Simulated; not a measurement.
# ZrBiP3: what a guessed cell relaxes into, part 2 of 4

Where does this trial cell of ZrBiP3 go when cell and atoms are let free?

DFT PBE, scalar-relativistic, plane waves, PAW. The steps go on from the part before.

## Step 3: A loose first relaxation

input.yaml, as its differences from that of step 2:

```diff
@@ -24 +24,6 @@
   eigenvalues: true
+relax:
+  adjacent_minimum: "off"
+  f_tol: 0.04
+  max_steps: 70
+  cell: { stress_tol: 0.4 }
```

Run with:

```sh
$ dft run input.yaml --threads 1 --pin off --max-ram 2048MiB --backend cpu --events-out ev --progress --plain --runs-dir out
```

Log:

```text
Warning: RAYON_NUM_THREADS=1 ignored (pool sized by the plan → 1); use --threads N
Engine: dft, aarch64-unknown-linux-gnu
Pseudopotentials: kind: paw
Pseudopotential: Zr, paw, valence charge 12, recommended cutoff 420 eV (normal), Zr.paw
Pseudopotential: Bi, paw, valence charge 15, recommended cutoff 420 eV (normal), Bi.paw
Pseudopotential: P, paw, valence charge 5, recommended cutoff 420 eV (normal), P.paw
Functional definition: PBE
  parameter kappa = 0.804
  parameter beta = 0.06672455060314922
  exchange = pbe_x(kappa = kappa, mu = beta*pi^2/3)
  correlation = pbe_c(beta = beta)
Crystal: 5 atoms, lattice volume = 120.327 Å³
Basis set: ecut = 420 eV, 2381 PW (Γ), exchange–correlation on 60×60×90 points (8 copies of the dense FFT grid, shifted against one another)
Bands: 26, of which v1, the nominal top of the filled ones, is band 21 counted from 1 (20 counted from 0)
Symmetry: 16 space group operations
Space group: P4/mmm (ITA 123), of the structure as read, at distance tolerance 4.9e-5 Å
k-points: 18 of 64
Non-local potential: Zr, projectors of the file, l = 0: 3, l = 1: 2, l = 2: 2, l = 3: 2
Non-local potential: Bi, projectors of the file, l = 0: 2, l = 1: 2, l = 2: 2, l = 3: 2
Non-local potential: P, projectors of the file, l = 0: 2, l = 1: 2, l = 2: 2
PAW form: soft (Blöchl's): semilocal exchange-correlation on the pseudo side does not see the compensation charge
PAW one-centre angular grid: Zr, 590 points (default); XC on 64 Gauss nodes
PAW one-centre angular grid: Bi, 590 points (default); XC on 64 Gauss nodes
PAW one-centre angular grid: P, 110 points (default); XC on 64 Gauss nodes
Initial density: superposition of atomic densities (neutral atoms: chi_scale 0, normalization atom), corrected by the library's trained network
Initial wavefunctions: pseudopotential atomic-orbital guess
Functional: x = pbe(κ = 0.804, μ = 0.2195149727645171), c = pbe(β = 0.06672455060314922)
SCF iter   1: F=—  HF=-18844.129320 eV  |F-HF|=—  |Δ(HF+E_count)|=         —  Δρ=8.77e-3  dr2=3.78e-1  ethr=1.77e-3  ⟨swp⟩=7.6  Hψ=2519  notcnv=0
preconditioner: auto → Kerker (q_TF=auto, 2.289 Å⁻¹)  [metal: Δε(μ)=0.015 eV  Ē_g=6.447 eV  σ=0.100 eV  W_gap=0.09  n_scr=28 (ndim 8)  ℏωp=16.6 eV  f_vac=0.000  D(μ)=3.90/eV (n_scr^D=28)]
SCF iter   2: F=—  HF=-18844.097560 eV  |F-HF|=—  |Δ(HF+E_count)|=   3.18e-2  Δρ=4.97e-3  dr2=1.34e-1  ethr=8.99e-4  ⟨swp⟩=1.7  Hψ=650  notcnv=0  defer=1
SCF iter   3: F=—  HF=-18844.078195 eV  |F-HF|=—  |Δ(HF+E_count)|=   1.94e-2  Δρ=1.11e-3  dr2=5.82e-3  ethr=3.20e-4  ⟨swp⟩=2.1  Hψ=611  notcnv=0  defer=1
SCF iter   4: F=—  HF=-18844.076611 eV  |F-HF|=—  |Δ(HF+E_count)|=   1.58e-3  Δρ=4.44e-4  dr2=7.10e-4  ethr=1.39e-5  ⟨swp⟩=2.5  Hψ=617  notcnv=0  defer=1
SCF iter   5: F=—  HF=-18844.076550 eV  |F-HF|=—  |Δ(HF+E_count)|=   6.05e-5  Δρ=1.94e-4  dr2=1.31e-4  ethr=1.69e-6  ⟨swp⟩=2.5  Hψ=641  notcnv=0  defer=1
SCF iter   6: F=—  HF=-18844.076540 eV  |F-HF|=—  |Δ(HF+E_count)|=   1.00e-5  Δρ=4.50e-5  dr2=6.12e-6  ethr=3.11e-7  ⟨swp⟩=2.1  Hψ=585  notcnv=0  defer=1
SCF iter   7: F=—  HF=-18844.076522 eV  |F-HF|=—  |Δ(HF+E_count)|=   1.81e-5  Δρ=1.06e-5  dr2=3.37e-7  ethr=1.46e-8  ⟨swp⟩=2.1  Hψ=640  notcnv=0  defer=5
SCF iter   8: F=-18844.076522 eV  HF=-18844.076522 eV  |F-HF|=2.74e-9  |Δ(HF+E_count)|=   4.31e-8  Δρ=2.12e-6  dr2=8.21e-9  ethr=2.38e-10  ⟨swp⟩=10.0  Hψ=2465  notcnv=0
SCF 1 converged in 8 iterations: F = -18844.076522 eV  dr2 = 8.21e-9
relax step   1: F+E_penalty+E_count = -18844.07652222 eV  Δ(F+E_penalty+E_count) = +0.000e0 eV  max|allowed force component| = 4.063e-29 eV/Å  Δτ_max = 0.0000 Å  P = -3.064 GPa  Ω = 120.327 Å³  (8 SCF iters, dr2 threshold 1.00e-7 eV, accepted)
Crystal: 5 atoms, lattice volume = 114.687 Å³
Basis set: ecut = 420 eV, 2253 PW (Γ), exchange–correlation on 60×60×90 points (8 copies of the dense FFT grid, shifted against one another)
Initial density: handed on by an earlier stage of this run
Initial wavefunctions: those handed on with the density
iter 1 solved again at ethr=1.58e-4 eV; its pass at ethr=3.10e-3 eV (dr2=6.65e-2 eV) is discarded
SCF iter   1: F=—  HF=-18844.443037 eV  |F-HF|=—  |Δ(HF+E_count)|=         —  Δρ=4.39e-3  dr2=6.66e-2  ethr=1.58e-4  ⟨swp⟩=1.8  Hψ=3199  notcnv=0
preconditioner: auto → Kerker (q_TF=auto, 2.308 Å⁻¹)  [metal: Δε(μ)=0.068 eV  Ē_g=6.434 eV  σ=0.100 eV  W_gap=0.37  n_scr=28 (ndim 8)  ℏωp=17.0 eV  f_vac=0.000  D(μ)=2.85/eV (n_scr^D=20)]
SCF iter   2: F=—  HF=-18844.436089 eV  |F-HF|=—  |Δ(HF+E_count)|=   6.95e-3  Δρ=2.15e-3  dr2=1.55e-2  ethr=1.58e-4  ⟨swp⟩=1.7  Hψ=496  notcnv=0
SCF iter   3: F=—  HF=-18844.433644 eV  |F-HF|=—  |Δ(HF+E_count)|=   2.45e-3  Δρ=3.84e-4  dr2=3.68e-4  ethr=3.70e-5  ⟨swp⟩=1.9  Hψ=548  notcnv=0
SCF iter   4: F=—  HF=-18844.433536 eV  |F-HF|=—  |Δ(HF+E_count)|=   1.08e-4  Δρ=8.53e-5  dr2=2.32e-5  ethr=8.75e-7  ⟨swp⟩=2.4  Hψ=705  notcnv=0
SCF iter   5: F=—  HF=-18844.433533 eV  |F-HF|=—  |Δ(HF+E_count)|=   2.76e-6  Δρ=2.92e-5  dr2=3.24e-6  ethr=5.53e-8  ⟨swp⟩=2.4  Hψ=754  notcnv=0
SCF iter   6: F=-18844.433533 eV  HF=-18844.433533 eV  |F-HF|=9.80e-8  |Δ(HF+E_count)|=   3.61e-7  Δρ=9.76e-6  dr2=2.28e-7  ethr=1.19e-9  ⟨swp⟩=8.9  Hψ=2448  notcnv=0
SCF 2 converged in 6 iterations: F = -18844.433533 eV  dr2 = 2.28e-7
relax step   2: F+E_penalty+E_count = -18844.43353291 eV  Δ(F+E_penalty+E_count) = -3.570e-1 eV  max|allowed force component| = 5.946e-29 eV/Å  Δτ_max = 0.0000 Å  P = -2.298 GPa  Ω = 114.687 Å³  energy of the carried Pulay correction = +8.414e-4 eV  (6 SCF iters, dr2 threshold 5.00e-7 eV, accepted)
Crystal: 5 atoms, lattice volume = 109.743 Å³
Basis set: ecut = 420 eV, 2131 PW (Γ), exchange–correlation on 60×60×90 points (8 copies of the dense FFT grid, shifted against one another)
iter 1 solved again at ethr=3.64e-5 eV; its pass at ethr=3.10e-3 eV (dr2=1.53e-2 eV) is discarded
SCF iter   1: F=—  HF=-18844.764866 eV  |F-HF|=—  |Δ(HF+E_count)|=         —  Δρ=3.43e-3  dr2=1.57e-2  ethr=3.64e-5  ⟨swp⟩=2.2  Hψ=3319  notcnv=0
preconditioner: auto → Kerker (q_TF=auto, 2.325 Å⁻¹)  [metal: Δε(μ)=0.007 eV  Ē_g=6.606 eV  σ=0.100 eV  W_gap=0.04  n_scr=28 (ndim 8)  ℏωp=17.4 eV  f_vac=0.000  D(μ)=3.31/eV (n_scr^D=28)]
SCF iter   2: F=—  HF=-18844.762111 eV  |F-HF|=—  |Δ(HF+E_count)|=   2.75e-3  Δρ=2.03e-3  dr2=5.74e-3  ethr=3.64e-5  ⟨swp⟩=1.1  Hψ=470  notcnv=0
SCF iter   3: F=—  HF=-18844.760678 eV  |F-HF|=—  |Δ(HF+E_count)|=   1.43e-3  Δρ=2.66e-4  dr2=8.28e-5  ethr=1.37e-5  ⟨swp⟩=2.0  Hψ=660  notcnv=0
SCF iter   4: F=—  HF=-18844.760658 eV  |F-HF|=—  |Δ(HF+E_count)|=   2.04e-5  Δρ=5.63e-5  dr2=3.96e-6  ethr=1.97e-7  ⟨swp⟩=2.2  Hψ=806  notcnv=0
iter 5 did not close the SCF: its close was put off for the readings that it lacked (scf_convergence_deferred on its scf_iter line)
SCF iter   5: F=-18844.760658 eV  HF=-18844.760658 eV  |F-HF|=3.72e-8  |Δ(HF+E_count)|=   6.22e-7  Δρ=1.41e-5  dr2=2.42e-7  ethr=9.42e-9  ⟨swp⟩=2.6  Hψ=795  notcnv=0
SCF iter   6: F=-18844.760658 eV  HF=-18844.760658 eV  |F-HF|=1.65e-9  |Δ(HF+E_count)|=   6.24e-8  Δρ=3.40e-6  dr2=1.64e-8  ethr=5.76e-10  ⟨swp⟩=5.3  Hψ=2207  notcnv=0
SCF 3 converged in 6 iterations: F = -18844.760658 eV  dr2 = 1.64e-8
relax step   3: F+E_penalty+E_count = -18844.76065839 eV  Δ(F+E_penalty+E_count) = -3.271e-1 eV  max|allowed force component| = 8.038e-29 eV/Å  Δτ_max = 0.0000 Å  P = -1.248 GPa  Ω = 109.743 Å³  energy of the carried Pulay correction = +1.612e-3 eV  (6 SCF iters, dr2 threshold 5.00e-7 eV, accepted)
Crystal: 5 atoms, lattice volume = 105.572 Å³
Basis set: ecut = 420 eV, 2081 PW (Γ), exchange–correlation on 60×60×90 points (8 copies of the dense FFT grid, shifted against one another)
iter 1 solved again at ethr=4.71e-5 eV; its pass at ethr=3.10e-3 eV (dr2=1.98e-2 eV) is discarded
SCF iter   1: F=—  HF=-18844.883096 eV  |F-HF|=—  |Δ(HF+E_count)|=         —  Δρ=4.10e-3  dr2=2.02e-2  ethr=4.71e-5  ⟨swp⟩=2.0  Hψ=3260  notcnv=0
preconditioner: auto → Resta (q_TF=auto, 2.340 Å⁻¹)  ε∞=8.0  [insulator: Δε(μ)=0.126 eV  Ē_g=6.704 eV  σ=0.100 eV  W_gap=0.62  n_scr=28 (ndim 8)  ℏωp=17.7 eV  f_vac=0.000  D(μ)=1.26/eV (n_scr^D=6)  ε∞_Penn≈8.0]
SCF iter   2: F=—  HF=-18844.879167 eV  |F-HF|=—  |Δ(HF+E_count)|=   3.93e-3  Δρ=2.28e-3  dr2=6.20e-3  ethr=4.71e-5  ⟨swp⟩=1.4  Hψ=487  notcnv=0
SCF iter   3: F=—  HF=-18844.877605 eV  |F-HF|=—  |Δ(HF+E_count)|=   1.56e-3  Δρ=2.41e-4  dr2=5.26e-5  ethr=1.48e-5  ⟨swp⟩=2.1  Hψ=663  notcnv=0
SCF iter   4: F=—  HF=-18844.877613 eV  |F-HF|=—  |Δ(HF+E_count)|=   8.19e-6  Δρ=5.97e-5  dr2=3.38e-6  ethr=1.25e-7  ⟨swp⟩=2.4  Hψ=839  notcnv=0
iter 5 did not close the SCF: its close was put off for the readings that it lacked (scf_convergence_deferred on its scf_iter line)
SCF iter   5: F=-18844.877614 eV  HF=-18844.877614 eV  |F-HF|=2.27e-8  |Δ(HF+E_count)|=   1.21e-6  Δρ=1.06e-5  dr2=1.33e-7  ethr=8.04e-9  ⟨swp⟩=2.1  Hψ=737  notcnv=0
SCF iter   6: F=-18844.877614 eV  HF=-18844.877614 eV  |F-HF|=3.08e-9  |Δ(HF+E_count)|=   6.10e-9  Δρ=3.28e-6  dr2=1.73e-8  ethr=3.16e-10  ⟨swp⟩=5.3  Hψ=2401  notcnv=0
SCF 4 converged in 6 iterations: F = -18844.877614 eV  dr2 = 1.73e-8
relax step   4: F+E_penalty+E_count = -18844.87761430 eV  Δ(F+E_penalty+E_count) = -1.170e-1 eV  max|allowed force component| = 8.283e-31 eV/Å  Δτ_max = 0.0000 Å  P = +0.529 GPa  Ω = 105.572 Å³  energy of the carried Pulay correction = +2.288e-3 eV  (6 SCF iters, dr2 threshold 5.00e-7 eV, accepted)
Crystal: 5 atoms, lattice volume = 106.816 Å³
Basis set: ecut = 420 eV, 2075 PW (Γ), exchange–correlation on 60×60×90 points (8 copies of the dense FFT grid, shifted against one another)
iter 1 solved again at ethr=5.52e-6 eV; its pass at ethr=3.10e-3 eV (dr2=2.32e-3 eV) is discarded
SCF iter   1: F=—  HF=-18844.886030 eV  |F-HF|=—  |Δ(HF+E_count)|=         —  Δρ=1.16e-3  dr2=2.46e-3  ethr=5.52e-6  ⟨swp⟩=2.6  Hψ=3113  notcnv=0
preconditioner: auto → Resta (q_TF=auto, 2.335 Å⁻¹)  ε∞=7.9  [insulator: Δε(μ)=0.104 eV  Ē_g=6.690 eV  σ=0.100 eV  W_gap=0.53  n_scr=28 (ndim 8)  ℏωp=17.6 eV  f_vac=0.000  D(μ)=1.35/eV (n_scr^D=6)  ε∞_Penn≈7.9]
SCF iter   2: F=—  HF=-18844.885664 eV  |F-HF|=—  |Δ(HF+E_count)|=   3.66e-4  Δρ=5.97e-4  dr2=5.66e-4  ethr=5.52e-6  ⟨swp⟩=1.6  Hψ=495  notcnv=0
SCF iter   3: F=—  HF=-18844.885556 eV  |F-HF|=—  |Δ(HF+E_count)|=   1.08e-4  Δρ=8.73e-5  dr2=8.74e-6  ethr=1.35e-6  ⟨swp⟩=2.1  Hψ=618  notcnv=0
SCF iter   4: F=—  HF=-18844.885565 eV  |F-HF|=—  |Δ(HF+E_count)|=   8.66e-6  Δρ=1.58e-5  dr2=2.44e-7  ethr=2.08e-8  ⟨swp⟩=2.4  Hψ=799  notcnv=0
iter 5 did not close the SCF: its close was put off for the readings that it lacked (scf_convergence_deferred on its scf_iter line)
SCF iter   5: F=-18844.885565 eV  HF=-18844.885565 eV  |F-HF|=4.79e-9  |Δ(HF+E_count)|=   7.73e-8  Δρ=3.77e-6  dr2=1.65e-8  ethr=5.82e-10  ⟨swp⟩=2.0  Hψ=802  notcnv=0
SCF iter   6: F=-18844.885565 eV  HF=-18844.885565 eV  |F-HF|=4.95e-10  |Δ(HF+E_count)|=  6.62e-10  Δρ=9.64e-7  dr2=1.70e-9  ethr=3.93e-11  ⟨swp⟩=4.2  Hψ=1998  notcnv=0
SCF 5 converged in 6 iterations: F = -18844.885565 eV  dr2 = 1.70e-9
relax step   5: F+E_penalty+E_count = -18844.88556481 eV  Δ(F+E_penalty+E_count) = -7.951e-3 eV  max|allowed force component| = 5.187e-30 eV/Å  Δτ_max = 0.0000 Å  P = -0.219 GPa  Ω = 106.816 Å³  energy of the carried Pulay correction = +2.084e-3 eV  (6 SCF iters, dr2 threshold 5.00e-7 eV, accepted)
Crystal: 5 atoms, lattice volume = 106.446 Å³
iter 1 solved again at ethr=3.33e-7 eV; its pass at ethr=3.10e-3 eV (dr2=1.40e-4 eV) is discarded
SCF iter   1: F=—  HF=-18844.886985 eV  |F-HF|=—  |Δ(HF+E_count)|=         —  Δρ=3.15e-4  dr2=1.83e-4  ethr=3.33e-7  ⟨swp⟩=3.4  Hψ=2980  notcnv=0
preconditioner: auto → Resta (q_TF=auto, 2.337 Å⁻¹)  ε∞=7.9  [insulator: Δε(μ)=0.109 eV  Ē_g=6.689 eV  σ=0.100 eV  W_gap=0.56  n_scr=28 (ndim 8)  ℏωp=17.6 eV  f_vac=0.000  D(μ)=1.29/eV (n_scr^D=6)  ε∞_Penn≈7.9]
SCF iter   2: F=—  HF=-18844.886962 eV  |F-HF|=—  |Δ(HF+E_count)|=   2.29e-5  Δρ=1.64e-4  dr2=4.29e-5  ethr=3.33e-7  ⟨swp⟩=1.8  Hψ=494  notcnv=0
SCF iter   3: F=—  HF=-18844.886954 eV  |F-HF|=—  |Δ(HF+E_count)|=   7.92e-6  Δρ=2.28e-5  dr2=5.43e-7  ethr=1.02e-7  ⟨swp⟩=2.3  Hψ=629  notcnv=0
iter 4 did not close the SCF: its close was put off for the readings that it lacked (scf_convergence_deferred on its scf_iter line)
SCF iter   4: F=-18844.886954 eV  HF=-18844.886954 eV  |F-HF|=4.58e-10  |Δ(HF+E_count)|=   8.82e-8  Δρ=4.55e-6  dr2=2.31e-8  ethr=1.29e-9  ⟨swp⟩=2.3  Hψ=771  notcnv=0
iter 5 did not close the SCF: its close was put off for the readings that it lacked (scf_convergence_deferred on its scf_iter line)
SCF iter   5: F=-18844.886954 eV  HF=-18844.886954 eV  |F-HF|=8.91e-10  |Δ(HF+E_count)|=   4.68e-9  Δρ=1.07e-6  dr2=1.63e-9  ethr=5.49e-11  ⟨swp⟩=2.6  Hψ=839  notcnv=0
SCF iter   6: F=-18844.886954 eV  HF=-18844.886954 eV  |F-HF|=6.18e-11  |Δ(HF+E_count)|=  3.27e-10  Δρ=3.19e-7  dr2=1.77e-10  ethr=3.88e-12  ⟨swp⟩=2.6  Hψ=1547  notcnv=0
SCF 6 converged in 6 iterations: F = -18844.886954 eV  dr2 = 1.77e-10
relax step   6: F+E_penalty+E_count = -18844.88695398 eV  Δ(F+E_penalty+E_count) = -1.389e-3 eV  max|allowed force component| = 1.584e-29 eV/Å  Δτ_max = 0.0000 Å  P = -0.006 GPa  Ω = 106.446 Å³  energy of the carried Pulay correction = +2.145e-3 eV  (6 SCF iters, dr2 threshold 5.00e-7 eV, accepted)
Basis set: ecut = 420 eV, 2075 PW (Γ), exchange–correlation on 60×60×80 points (8 copies of the dense FFT grid, shifted against one another)
Initial wavefunctions: pseudopotential atomic-orbital guess (no wavefunctions were taken with the density)
iter 1 solved again at ethr=6.91e-8 eV; its pass at ethr=3.10e-3 eV (dr2=2.90e-5 eV) is discarded
SCF iter   1: F=—  HF=-18844.885897 eV  |F-HF|=—  |Δ(HF+E_count)|=         —  Δρ=1.03e-4  dr2=1.61e-6  ethr=6.91e-8  ⟨swp⟩=5.3  Hψ=4305  notcnv=0
preconditioner: auto → Resta (q_TF=auto, 2.337 Å⁻¹)  ε∞=7.9  [insulator: Δε(μ)=0.111 eV  Ē_g=6.692 eV  σ=0.100 eV  W_gap=0.56  n_scr=28 (ndim 8)  ℏωp=17.6 eV  f_vac=0.000  D(μ)=1.28/eV (n_scr^D=6)  ε∞_Penn≈7.9]
SCF iter   2: F=—  HF=-18844.885908 eV  |F-HF|=—  |Δ(HF+E_count)|=   1.14e-5  Δρ=5.35e-5  dr2=4.05e-7  ethr=3.84e-9  ⟨swp⟩=2.0  Hψ=772  notcnv=0
SCF iter   3: F=—  HF=-18844.885910 eV  |F-HF|=—  |Δ(HF+E_count)|=   2.18e-6  Δρ=4.08e-6  dr2=3.95e-9  ethr=9.64e-10  ⟨swp⟩=2.1  Hψ=779  notcnv=0
iter 4 did not close the SCF: its close was put off for the readings that it lacked (scf_convergence_deferred on its scf_iter line)
SCF iter   4: F=-18844.885910 eV  HF=-18844.885910 eV  |F-HF|=3.64e-12  |Δ(HF+E_count)|=   8.36e-9  Δρ=3.80e-7  dr2=9.59e-11  ethr=9.41e-12  ⟨swp⟩=2.5  Hψ=846  notcnv=0
iter 5 did not close the SCF: its close was put off for the readings that it lacked (scf_convergence_deferred on its scf_iter line)
SCF iter   5: F=-18844.885910 eV  HF=-18844.885910 eV  |F-HF|=0.00e0  |Δ(HF+E_count)|=  2.91e-11  Δρ=7.25e-8  dr2=6.95e-12  ethr=1.00e-12  ⟨swp⟩=1.9  Hψ=530  notcnv=0
SCF iter   6: F=-18844.885910 eV  HF=-18844.885910 eV  |F-HF|=7.28e-12  |Δ(HF+E_count)|=  7.28e-12  Δρ=1.27e-8  dr2=2.29e-13  ethr=1.00e-12  ⟨swp⟩=3.8  Hψ=1778  notcnv=0
SCF 7 converged in 6 iterations: F = -18844.885910 eV  dr2 = 2.29e-13
relax step   7: F+E_penalty+E_count = -18844.88591017 eV  Δ(F+E_penalty+E_count) = +1.044e-3 eV  max|allowed force component| = 1.974e-29 eV/Å  Δτ_max = 0.0000 Å  P = -0.012 GPa  Ω = 106.446 Å³  stress off target by 1.72e-2 GPa  SCF on the basis re-selected at this cell (its energy is not comparable with the rows above)  (6 SCF iters)
basis re-selected at this cell: Δ(F+E_penalty+E_count) = +1.044e-3 eV, ΔP = -0.006 GPa vs the last step (what re-selecting the basis moved, of the pressure what is left beyond the Pulay correction that the steps carried, after the strain that the cell walked since its last selection, with what the two solves' SCF thresholds leave and, on support functions, any second-order correction that the steps lacked; it is no measure of the basis error at this ecutwfc). The dense FFT grid was sized anew with the basis: this SCF ran on 30×30×40 points, the steps before it on 30×30×45, so part of this shift can come from that change (see relax.cell in the input reference). This SCF's stress stands 1.72e-2 GPa from its target on what of the cell is left free (relax.cell.stress_tol is 4.00e-1 GPa) and its largest allowed force component is 1.97e-29 eV/Å (relax.f_tol is 4.00e-2 eV/Å): within both
SCF converged after 6 iterations
Free energy (F): -18844.885910 eV
Harris-Foulkes:  -18844.885910 eV  (|F-HF|=7.28e-12)
Internal energy: -18844.879493 eV  (E = F + TS)
E sigma→0 (E₀):  -18844.882701 eV
Entropy (-TS):   -0.006417 eV (-1.283 meV/atom)
Fermi energy:    10.754295 eV
--- Per-component energies (eV) ---
  E_band       = -178.437433
  E_kinetic    = 844.987290
  E_local      = -2496.682139  (includes V_loc(G=0)·N_el)
  E_nonlocal   = 740.922164
  E_hartree    = 818.835208
  E_xc         = -495.777661
  E_vxc        = -515.751189  (∫ρ·V_xc dr)
  E_paw        = -15325.793539  (= ΣΔE_a)
  E_vpaw       = -389.583559  (= ΣTr[D̂ρ^β])
  E_aug_tail   = -0.000404  (compensation charges beyond the density's cutoff)
  E_ewald      = -2931.370413
  E_smearing   = -0.006417  (= −TS)
  E_closure    = -0.000000  (closes the sum)
  Σ components = -18844.885910   (vs F -18844.885910, Δ=0.00e0)
--- Forces (eV/Å), atoms counted from 1 ---
  atom   1  Zr     0.00000000     0.00000000     0.00000000
  atom   2  Bi    -0.00000000    -0.00000000     0.00000000
  atom   3  P      0.00000000     0.00000000     0.00000000
  atom   4  P      0.00000000     0.00000000     0.00000000
  atom   5  P     -0.00000000    -0.00000000     0.00000000
  max |Σ_I F_I| component: 2.75e-29 eV/Å
--- Stress (GPa, compression-positive) ---
       -0.009202       0.000000       0.000000
        0.000000      -0.009202       0.000000
        0.000000       0.000000      -0.017189
  P = ⅓ Tr σ = -0.0119 GPa (-0.119 kbar)
--- Band table (eV; the first three rows and the last of 18) ---
  k-point 0: bands = ["-39.5046", "-17.4565", "-17.4565", "-17.4561", "-11.8796", "-11.7785", "-11.7785", "-11.7715", "-11.7249", "-4.4983", "0.2642", "1.7640", "3.4659", "3.4659", "4.0278", "5.0539", "10.1317", "10.1353", "10.6090", "10.6090", "10.9442", "10.9442", "11.0229", "11.0229", "11.1008", "11.2530"]
  k-point 1: bands = ["-39.5046", "-17.4569", "-17.4564", "-17.4564", "-11.8735", "-11.7790", "-11.7790", "-11.7714", "-11.7248", "-4.3835", "-0.4499", "1.7814", "3.5116", "3.5116", "4.7466", "5.7829", "9.0188", "10.1030", "10.1030", "10.3512", "10.3516", "10.3516", "11.1430", "11.5565", "11.6625", "12.0711"]
  k-point 2: bands = ["-39.5046", "-17.4576", "-17.4564", "-17.4564", "-11.8673", "-11.7795", "-11.7795", "-11.7714", "-11.7248", "-4.2480", "-1.0123", "1.7990", "3.5588", "3.5588", "4.9804", "7.2635", "8.6064", "9.7530", "9.7530", "10.1358", "10.1358", "10.2339", "10.6144", "11.1877", "12.1754", "12.3375"]
  k-point 17: bands = ["-39.5036", "-17.4723", "-17.4723", "-17.4542", "-11.8616", "-11.7842", "-11.7842", "-11.7729", "-11.7015", "-2.4057", "-0.6784", "-0.6784", "-0.3959", "5.9004", "6.5119", "6.5119", "9.4520", "10.1183", "10.8142", "10.8586", "10.8873", "10.8873", "11.8775", "11.8947", "11.8947", "12.0282"]
--- Relaxed structure (6 steps of the walk, 6 accepted, 1 SCFs on fresh bases) ---
  F+E_penalty+E_count = -18844.88591017 eV   max|allowed force component| = 1.974e-29 eV/Å   (the final SCF, on the basis selected at the relaxed cell)
  cell:  # Å, volume = 106.4458 Å³
    - [4.423046150447751, -8.522920497330314e-35, 0.0]
    - [-8.522920497330314e-35, 4.423046150447751, 0.0]
    - [0.0, 0.0, 5.441088021349907]
  atoms:
    - { symbol: Zr, position: [0.5, 0.5, 0.0] }
    - { symbol: Bi, position: [1.1216301766439472e-34, 1.1156901595905713e-35, 0.0] }
    - { symbol: P, position: [-1.3356214431718993e-34, 0.5, 0.5] }
    - { symbol: P, position: [0.5, 1.0468203966528819e-35, 0.5] }
    - { symbol: P, position: [1.2042738921691748e-34, 1.1156901595905713e-35, 0.5] }
```

It took 22 s on 1 thread of Arm Neoverse V2, shared host; peak memory 0.4 GiB.

Step by step:

| step | E - E(step 1) (eV/cell) | largest force component (eV/Å) | pressure (GPa) | volume (Å³) |
| --- | --- | --- | --- | --- |
| 1 | 0.0000 | 0.0000 | -3.06 | 120.33 |
| 2 | -0.3570 | 0.0000 | -2.30 | 114.69 |
| 3 | -0.6841 | 0.0000 | -1.25 | 109.74 |
| 4 | -0.8011 | 0.0000 | 0.53 | 105.57 |
| 5 | -0.8090 | 0.0000 | -0.22 | 106.82 |
| 6 | -0.8104 | 0.0000 | -0.01 | 106.45 |
| 7 | -0.8094 | 0.0000 | -0.01 | 106.45 |

Step 1 is the start. Step 7 repeats the geometry before it on a plane-wave basis chosen anew for that cell, so its energy need not be comparable with the rows above.

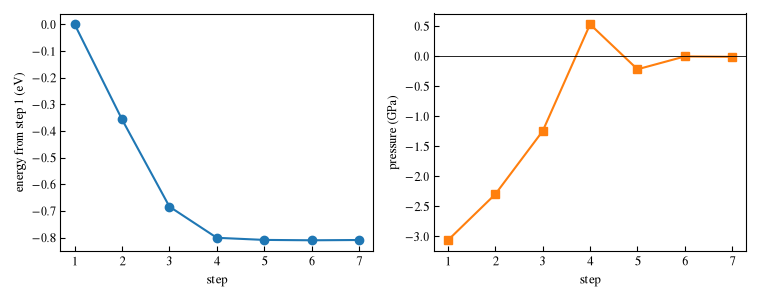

Energy and pressure along the relaxation.

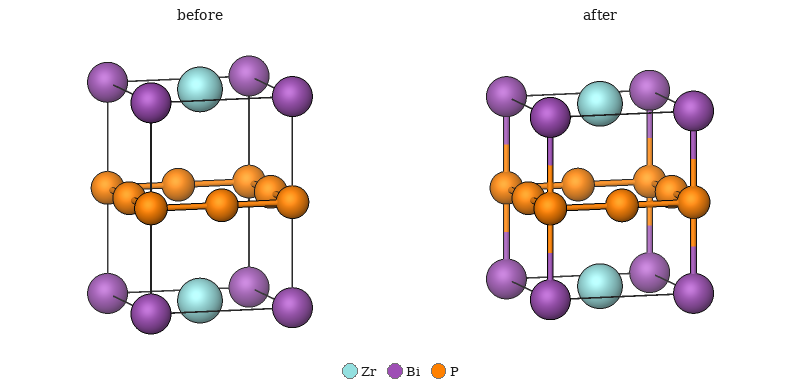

Before and after, at one scale.

|  | before | after | change |
| --- | --- | --- | --- |
| a (Å) | 4.370 | 4.423 | +1.2 % |
| b (Å) | 4.370 | 4.423 | +1.2 % |
| c (Å) | 6.302 | 5.441 | -13.7 % |
| volume (Å³/atom) | 24.07 | 21.29 | -11.5 % |
| shortest distance (Å) | 2.185 | 2.212 | +1.2 % |
| space group (0.01 Å) | P4/mmm | P4/mmm | same |

Forces and stress were held to the start's 16 operations: a distortion of lower symmetry was not tested.

[end of part 2 of 4]
